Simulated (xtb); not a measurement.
# CH3BiCl2O (SMILES C[O][Bi]([Cl])[Cl]) at GFN2-xTB

Aim: a structure relaxation of CH3BiCl2O. 

The results are computed with xtb 6.7.1.

### 1 The molecule

CH3BiCl2O has 8 atoms, charge 0, and is taken as a singlet. As SMILES, `C[O][Bi]([Cl])[Cl]`. All atoms were displaced at random from a relaxed shape. The run starts from this shape.

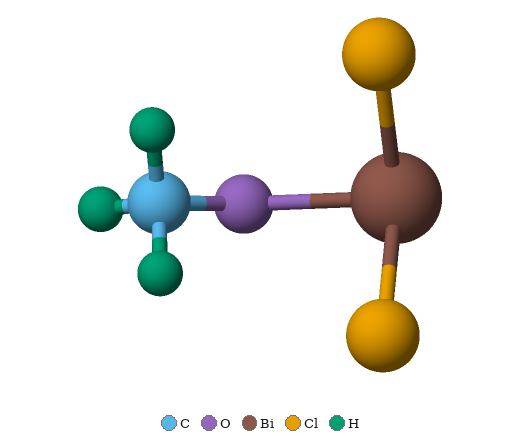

The structure, seen from a chosen angle (carbon blue, oxygen purple, bismuth brown, chlorine amber, hydrogen teal).

### 2 A geometry optimisation at GFN2-xTB

Contents of detailed.inp:

```
$opt
   engine=inertial
$end
```

Contents of mol.xyz:

```xyz
8
CH3BiCl2O
C      0.93686    -0.11588     0.76112
O      0.91860    -0.67969    -0.55125
Bi    -0.80604    -0.46680    -1.81411
Cl    -2.53192    -1.15915    -0.23778
Cl    -1.19287     2.05261    -1.54024
H      0.11315    -0.52113     1.49658
H      1.77078    -0.27198     1.12689
H      0.79560     1.07744     0.74026
```

The run is started by

```
xtb mol.xyz --input detailed.inp -o normal | tee run.log
```

What it wrote:

```text
* xtb version 6.7.1
[...]
          :  # basis functions                  35          :
[...]
          :  # electrons                        32          :
[...]
          :  Hamiltonian                  GFN2-xTB          :
[...]
          :  net charge                          0          :
          :  unpaired electrons                  0          :
[...]
   *** convergence criteria satisfied after 15 iterations ***
[...]
   *** GEOMETRY OPTIMIZATION CONVERGED AFTER 84 CYCLES ***
[...]
   *** convergence criteria satisfied after 3 iterations ***
[...]
         ::                     SUMMARY                     ::
         :::::::::::::::::::::::::::::::::::::::::::::::::::::
         :: total energy             -19.274653665827 Eh    ::
         :: gradient norm              0.000530185418 Eh/a0 ::
         :: HOMO-LUMO gap              5.345814516502 eV    ::
         ::.................................................::
         :: SCC energy               -19.334213993961 Eh    ::
         :: -> isotropic ES            0.093763281463 Eh    ::
         :: -> anisotropic ES          0.002257487212 Eh    ::
         :: -> anisotropic XC          0.000424243206 Eh    ::
         :: -> dispersion             -0.007203324641 Eh    ::
         :: repulsion energy           0.059560328134 Eh    ::
         :: add. restraining           0.000000000000 Eh    ::
         :: total charge              -0.000000000000 e     ::
         :::::::::::::::::::::::::::::::::::::::::::::::::::::
[...]
        16        2.0000           -0.4241850             -11.5427 (HOMO)
        17                         -0.2277299              -6.1968 (LUMO)
[...]
     #   Z          covCN         q      C6AA      α(0)
     1   6 C        3.809     0.047    19.780     6.331
     2   8 O        1.629    -0.447    21.800     6.302
     3  83 Bi       2.590     0.909   424.101    39.219
     4  17 Cl       0.812    -0.330   109.675    16.021
     5  17 Cl       0.812    -0.330   109.657    16.019
     6   1 H        0.924     0.043     2.406     2.426
     7   1 H        0.924     0.064     2.148     2.292
     8   1 H        0.924     0.043     2.406     2.426
[...]
     #   Z sym  total        # sym  WBO       # sym  WBO       # sym  WBO
 ---------------------------------------------------------------------------
     1   6 C    3.938 --     2 O    0.991     6 H    0.978     8 H    0.978
                             7 H    0.971
     2   8 O    2.051 --     1 C    0.991     3 Bi   0.930
     3  83 Bi   2.697 --     2 O    0.930     5 Cl   0.866     4 Cl   0.865
     4  17 Cl   0.970 --     3 Bi   0.865
     5  17 Cl   0.970 --     3 Bi   0.866
     6   1 H    0.998 --     1 C    0.978
     7   1 H    0.996 --     1 C    0.971
     8   1 H    0.998 --     1 C    0.978
 ---------------------------------------------------------------------------
[...]
molecular dipole:
                 x           y           z       tot (Debye)
 q only:        0.520      -0.782      -1.351
   full:        0.494      -0.811      -1.446       4.398
molecular quadrupole (traceless):
[...]
          | TOTAL ENERGY              -19.274653665827 Eh   |
          | GRADIENT NORM               0.000530185418 Eh/α |
          | HOMO-LUMO GAP               5.345814516502 eV   |
           -------------------------------------------------
[...]
```

Standard error:

```text
normal termination of xtb
```

It also wrote xtbopt.xyz:

```text
8
 energy: -19.274653665827 gnorm: 0.000530185418 xtb: 6.7.1
C            0.84092151831617       -0.06428777954103        0.72013907499124
O            0.87497435442788       -0.64048633626415       -0.56328746957572
Bi          -0.74635345705080       -0.46661904935841       -1.83028641694733
Cl          -2.41765728841301       -1.10047853611766       -0.12088169611607
Cl          -1.08878806398065        1.94404863315481       -1.39875878558087
H            0.04244446804158       -0.49995470556739        1.32806483313493
H            1.80532650099980       -0.27489448918377        1.18288329520056
H            0.69329196765902        1.01809226287760        0.66359716489326
```

Wall time 0.58 s (1 thread of Intel Xeon at 2.50GHz (Skylake/Cascade Lake), shared host).

Step by step:

```
step  energy from the first frame kept (eV)
   0                                 0.0000
   4                                -0.7253
   8                                -0.7913
  12                                -0.8177
  16                                -0.8679
  20                                -0.9197
  24                                -0.9421
  28                                -0.9476
  32                                -0.9486
  36                                -0.9506
  40                                -0.9532
  44                                -0.9552
  48                                -0.9570
  52                                -0.9596
  56                                -0.9634
  60                                -0.9681
  64                                -0.9739
  68                                -0.9777
  72                                -0.9784
  76                                -0.9792
  80                                -0.9801
  84                                -0.9807
```

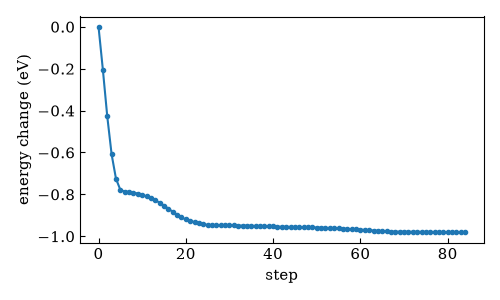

Energy along the run.

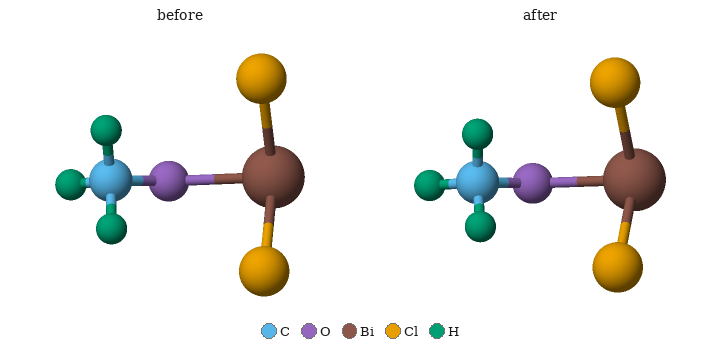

Before and after, at one scale.

After the run. Bond lengths: C1–O2 1.407 Å, O2–Bi3 2.065 Å, Bi3–Cl4 2.473 Å, Bi3–Cl5 2.473 Å, C1–H6 1.094 Å, C1–H7 1.090 Å, C1–H8 1.094 Å. Angles: C1–O2–Bi3 120.4°, O2–Bi3–Cl4 94.9°, O2–Bi3–Cl5 94.8°, Cl4–Bi3–Cl5 92.0°, O2–C1–H6 111.2°, O2–C1–H7 106.7°, O2–C1–H8 111.2°, H6–C1–H7 109.4°, H6–C1–H8 108.9°, H7–C1–H8 109.4°.

### 3 Outcome

Level: GFN2-xTB.

| quantity | value |
| --- | --- |
| total energy at the end | -19.27465 Eh |
| dipole moment | 4.40 D |
| HOMO energy | -11.54 eV |
| LUMO energy | -6.20 eV |
| HOMO–LUMO gap | 5.35 eV |
| dispersion energy | -18.91 kJ/mol |
| mean polarisability (D4 model) | 91.0 bohr³ |

What this shows: At the final geometry: Bond lengths: C1–O2 1.407 Å, O2–Bi3 2.065 Å, Bi3–Cl4 2.473 Å, Bi3–Cl5 2.473 Å, C1–H6 1.094 Å, C1–H7 1.090 Å, C1–H8 1.094 Å. Angles: C1–O2–Bi3 120.4°, O2–Bi3–Cl4 94.9°, O2–Bi3–Cl5 94.8°, Cl4–Bi3–Cl5 92.0°, O2–C1–H6 111.2°, O2–C1–H7 106.7°, O2–C1–H8 111.2°, H6–C1–H7 109.4°, H6–C1–H8 108.9°, H7–C1–H8 109.4°. The optimisation took 84 steps and changed the energy by -0.981 eV. Mulliken charges run from -0.45 on O2 to +0.91 on Bi3.
